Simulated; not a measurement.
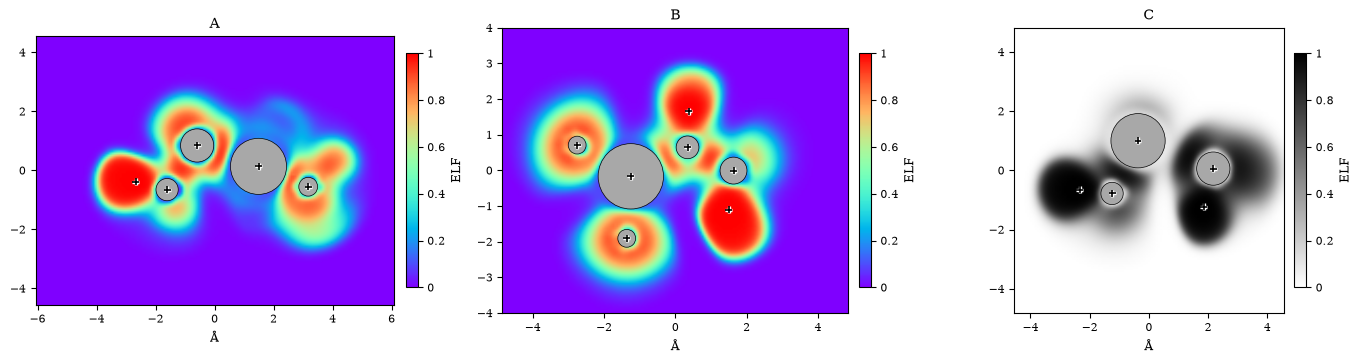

The electron localisation function of 3 systems, each on a plane through atoms (crosses mark nuclei in the plane; grey discs cover the cores).

These are results of isolated molecule in a Gaussian basis; Kohn-Sham density functional theory, functional PBE0, not measurements.

System 1: C2H8CuNS, the plane of atoms C1, S5 and Cu3. Geometry: PBE0-D4/def2-SVP.

```xyz
13

C    -1.2664   -1.4924   -0.2148
C     1.4804   -1.1782    0.0953
Cu   -0.1648    1.5052   -0.3296
N    -0.5292    3.2170    0.1750
S     0.1213   -0.5857   -0.9394
H    -1.3615   -1.2745    0.8576
H    -2.1721   -1.1515   -0.7334
H    -1.1364   -2.5718   -0.3793
H     1.2854   -0.9726    1.1567
H     2.3786   -0.6305   -0.2188
H     1.6338   -2.2548   -0.0672
H    -0.1206    3.4531    1.0816
H    -0.1281    3.9019   -0.4690
```

System 2: CH4F2GaN, the plane of atoms F2, Ga4 and N5. Geometry: PBE0-D4/def2-SVP.

```xyz
9

C     1.1227   -1.1952   -0.6405
F    -1.7178    0.1419    1.0104
F    -1.5372    2.3503   -0.9546
Ga   -0.8948    0.8473   -0.3544
N     0.5302    0.0479   -1.0780
H     2.1726   -1.0701   -0.3205
H     0.5680   -1.5952    0.2209
H     1.1022   -1.9701   -1.4277
H     0.9845    0.4849   -1.8708
```

System 3: C2H9GaS (SMILES [CH3][GaH-]([CH3])[SH2+]), the plane of atoms Ga3, C1 and H7. Geometry: PBE0-D4/def2-SVP.

```yaml
atoms:
  - { symbol: C, position_ang: [1.3175, -0.1611, 0.6475] }
  - { symbol: C, position_ang: [-1.8086, -0.1437, -0.7336] }
  - { symbol: Ga, position_ang: [0.0515, -0.8380, -0.7241] }
  - { symbol: S, position_ang: [-0.5283, -3.1592, 0.5525] }
  - { symbol: H, position_ang: [0.8250, 0.0135, 1.6179] }
  - { symbol: H, position_ang: [2.1718, -0.8389, 0.8024] }
  - { symbol: H, position_ang: [1.7334, 0.8061, 0.3184] }
  - { symbol: H, position_ang: [0.6264, -1.5134, -2.0329] }
  - { symbol: H, position_ang: [-2.5056, -0.8144, -1.2604] }
  - { symbol: H, position_ang: [-1.8369, 0.8244, -1.2617] }
  - { symbol: H, position_ang: [-2.1912, 0.0336, 0.2847] }
  - { symbol: H, position_ang: [0.0587, -2.8242, 1.7222] }
  - { symbol: H, position_ang: [-1.7507, -2.7763, 0.9816] }
```

**Match each panel to its system.**

Panel A is system 1, C2H8CuNS: the plane holds C, Cu, N, S and H. C–S (1.81 Å): the ELF peaks at about 0.95 between the atoms (a covalent bond). Panel B is system 2, CH4F2GaN: the plane holds C, F, Ga, N and H. C–N (1.44 Å): the ELF peaks at about 0.90 between the atoms (localised, covalent bonding). Panel C is system 3, C2H9GaS: the plane holds C, Ga, S and H. C–Ga (1.99 Å): the ELF peaks at about 0.90 in the valence shell of C, 0.7 Å from its nucleus, and is about 0.55 at the midpoint.

Timing: 3 timed runs behind this (inputs of 9 to 13 atoms) took 7.5 to 21 s of wall time each, on 2 threads of Arm Neoverse N1 or Arm Neoverse V2. Launch command of the longest: `dft run input.yaml --threads 2 --pin off --max-ram 5220MiB --events-out events.jsonl --progress --plain --runs-dir runs`. The hosts were shared, so the times are rough. The program was a development build.
